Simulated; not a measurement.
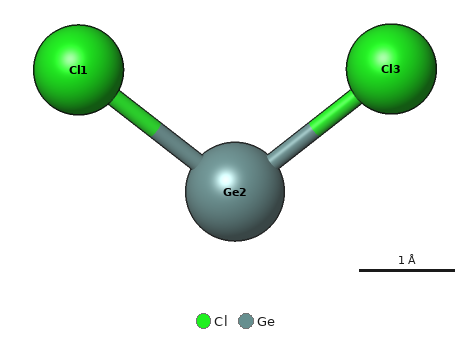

*The structure as given in the input (ball-and-stick view, seen at a tilt; atoms are numbered from 1 in the order of the input). Sticks mark near contacts.*

Bond lengths as drawn: Cl–Ge 2.17 Å.

## Frequency calculation of GeCl₂

The run: frequency calculation of GeCl₂, SMILES Cl[Ge]Cl. Method and program: MP2/cc-pVTZ, RHF.

The geometry was optimised with MP2/cc-pVTZ. Figures and captions count atoms from 1; the log counts them from 0 in places.

Input
```yaml
crystal:
  periodic: [false, false, false]
  atoms:
    - symbol: Cl
      position_ang: [-0.064919, -1.671471, 0.420374]
    - symbol: Ge
      position_ang: [-0.418869, 0.066774, -0.827388]
    - symbol: Cl
      position_ang: [0.483787, 1.604687, 0.407003]
basis:
  gaussian: {orbitals: cc-pVTZ}
correlation: {method: mp2}
phonons: {temperatures: {t_min: 298.15, t_max: 298.15, t_step: 1}}
```

Hardware: 1 thread of Arm Neoverse V1, 24 GiB of memory available, shared host.

Command:
```bash
dft run job.yaml --threads 1 --pin off --max-ram 3480MiB --events-out events.jsonl --progress --plain --runs-dir runs
```

What the program printed
```
Functional definition: HF
  name "HF"
  exchange = exact_x
  correlation = 0
these checks for a lower state are left out or cut short: cluster_reference
755 factors; integrals over basis functions are off by at most 2.2e-4 eV
mean field evaluation 1: about -81484.2408 eV, gradient 1.8e1 eV
mean field evaluation 2: about -81484.3536 eV, gradient 1.8e1 eV
mean field evaluation 4: about -81485.4946 eV, gradient 1.6e0 eV
mean field evaluation 8: about -81485.5220 eV, gradient 5.1e-4 eV
mean field -81485.52196354 eV, -2994.5376992895 hartree, gradient 2.0e-6 eV, S^2 0.000000; 0 other end points of the search recorded, 0 dependent functions left out
19 core orbitals not correlated: weight in the atoms' cores, before any rotation towards them, 1.000 or more for the frozen orbitals, at most 0.000 for the correlated occupied ones
reference -81485.52196354 eV, -2994.5376992895 hartree; 14, 14 occupied and 78, 78 virtual orbitals, 755 factors
second order -14.58828254 eV of doubles, -0.00000000 eV of singles
the calculation of the forces begins
mean field evaluation 16: about -81485.5220 eV, gradient 2.0e-6 eV
these checks for a lower state are left out or cut short: starts, cluster_reference, orbital_swaps, neighbouring_geometries, increment
755 factors; integrals over basis functions are off by at most 2.2e-4 eV
mean field -81485.52233420 eV, -2994.5377129109 hartree, gradient 8.3e-6 eV, S^2 0.000000; 0 other end points of the search recorded, 0 dependent functions left out
19 core orbitals not correlated: weight in the atoms' cores, before any rotation towards them, 1.000 or more for the frozen orbitals, at most 0.000 for the correlated occupied ones
reference -81485.52233420 eV, -2994.5377129109 hartree; 14, 14 occupied and 78, 78 virtual orbitals, 755 factors
second order -14.58789391 eV of doubles, -0.00000000 eV of singles
the calculation of the forces begins
these checks for a lower state are left out or cut short: starts, cluster_reference, orbital_swaps, neighbouring_geometries, increment
755 factors; integrals over basis functions are off by at most 2.2e-4 eV
mean field evaluation 32: about -81485.5215 eV, gradient 3.1e-3 eV
mean field -81485.52155579 eV, -2994.5376843050 hartree, gradient 8.2e-6 eV, S^2 0.000000; 0 other end points of the search recorded, 0 dependent functions left out
19 core orbitals not correlated: weight in the atoms' cores, before any rotation towards them, 1.000 or more for the frozen orbitals, at most 0.000 for the correlated occupied ones
reference -81485.52155579 eV, -2994.5376843050 hartree; 14, 14 occupied and 78, 78 virtual orbitals, 755 factors
second order -14.58867214 eV of doubles, -0.00000000 eV of singles
the calculation of the forces begins
these checks for a lower state are left out or cut short: starts, cluster_reference, orbital_swaps, neighbouring_geometries, increment
755 factors; integrals over basis functions are off by at most 2.2e-4 eV
mean field -81485.52156180 eV, -2994.5376845258 hartree, gradient 8.2e-6 eV, S^2 0.000000; 0 other end points of the search recorded, 0 dependent functions left out
19 core orbitals not correlated: weight in the atoms' cores, before any rotation towards them, 1.000 or more for the frozen orbitals, at most 0.000 for the correlated occupied ones
reference -81485.52156180 eV, -2994.5376845258 hartree; 14, 14 occupied and 78, 78 virtual orbitals, 755 factors
second order -14.58866774 eV of doubles, -0.00000000 eV of singles
the calculation of the forces begins
these checks for a lower state are left out or cut short: starts, cluster_reference, orbital_swaps, neighbouring_geometries, increment
755 factors; integrals over basis functions are off by at most 2.2e-4 eV
mean field -81485.52233198 eV, -2994.5377128294 hartree, gradient 8.3e-6 eV, S^2 0.000000; 0 other end points of the search recorded, 0 dependent functions left out
19 core orbitals not correlated: weight in the atoms' cores, before any rotation towards them, 1.000 or more for the frozen orbitals, at most 0.000 for the correlated occupied ones
reference -81485.52233198 eV, -2994.5377128294 hartree; 14, 14 occupied and 78, 78 virtual orbitals, 755 factors
second order -14.58789825 eV of doubles, -0.00000000 eV of singles
the calculation of the forces begins
mean field evaluation 64: about -81485.5223 eV, gradient 8.3e-6 eV
these checks for a lower state are left out or cut short: starts, cluster_reference, orbital_swaps, neighbouring_geometries, increment
755 factors; integrals over basis functions are off by at most 2.2e-4 eV
mean field -81485.52143603 eV, -2994.5376799041 hartree, gradient 8.2e-6 eV, S^2 0.000000; 0 other end points of the search recorded, 0 dependent functions left out
19 core orbitals not correlated: weight in the atoms' cores, before any rotation towards them, 1.000 or more for the frozen orbitals, at most 0.000 for the correlated occupied ones
reference -81485.52143603 eV, -2994.5376799041 hartree; 14, 14 occupied and 78, 78 virtual orbitals, 755 factors
second order -14.58877696 eV of doubles, -0.00000000 eV of singles
the calculation of the forces begins
these checks for a lower state are left out or cut short: starts, cluster_reference, orbital_swaps, neighbouring_geometries, increment
755 factors; integrals over basis functions are off by at most 2.2e-4 eV
mean field -81485.52242400 eV, -2994.5377162112 hartree, gradient 8.3e-6 eV, S^2 0.000000; 0 other end points of the search recorded, 0 dependent functions left out
19 core orbitals not correlated: weight in the atoms' cores, before any rotation towards them, 1.000 or more for the frozen orbitals, at most 0.000 for the correlated occupied ones
reference -81485.52242400 eV, -2994.5377162112 hartree; 14, 14 occupied and 78, 78 virtual orbitals, 755 factors
second order -14.58778945 eV of doubles, -0.00000000 eV of singles
the calculation of the forces begins
Total energy: -81500.11024608 eV, -2995.0738087847 hartree
Atom 0 at    -0.064919    -1.671471     0.420374 Å, force    -0.000012    -0.000186     0.000038 eV/Å
Atom 1 at    -0.418869     0.066774    -0.827388 Å, force    -0.000038     0.000006    -0.000075 eV/Å
Atom 2 at     0.483787     1.604687     0.407003 Å, force     0.000050     0.000180     0.000037 eV/Å
Dipole moment:    -0.171893     0.027404    -0.339536 e Å
Vibrations: 163.94 402.27 420.47 cm⁻¹, zero-point energy 0.061167 eV
Checks for a lower state left out: cluster_reference
```

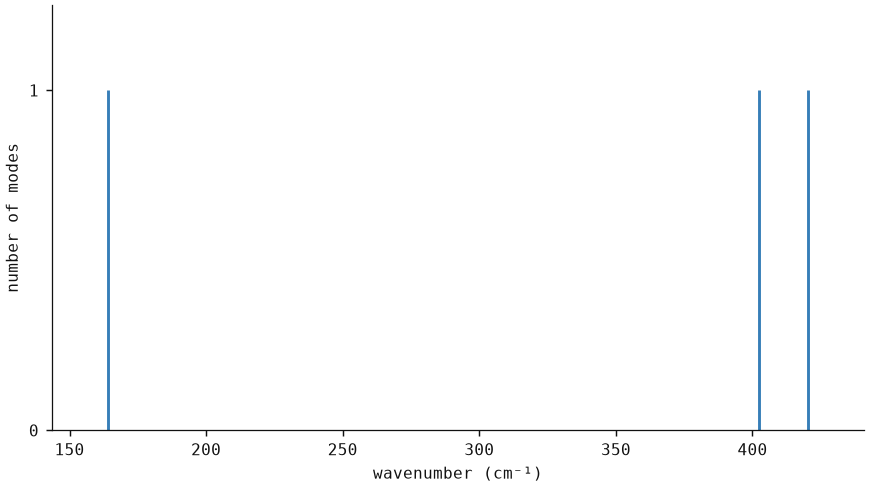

*Harmonic vibrational wavenumbers from the force constants; neighbouring modes closer than 3 cm⁻¹ are counted in one stick.*

3 modes from 164 to 420 cm⁻¹, none imaginary.

Summary

```json
{"quantity": "outcome", "value": "converged"}
{"quantity": "total energy", "value": "−2995.073809 hartree"}
{"quantity": "SCF energy", "value": "−2994.537699 hartree"}
{"quantity": "MP2 energy", "value": "−2995.073809 hartree"}
{"quantity": "correlation energy", "value": "−0.536109 hartree"}
{"quantity": "basis functions", "value": "111"}
{"quantity": "largest force", "value": "0.000 eV/Å"}
{"quantity": "SCF solution under orbital rotations", "value": "stable"}
{"quantity": "zero-point energy", "value": "0.002248 hartree"}
{"quantity": "wavenumbers, lowest and highest", "value": "164 and 420 cm⁻¹"}
{"quantity": "wall time", "value": "32 s"}
{"quantity": "peak memory", "value": "0.22 GiB"}
```
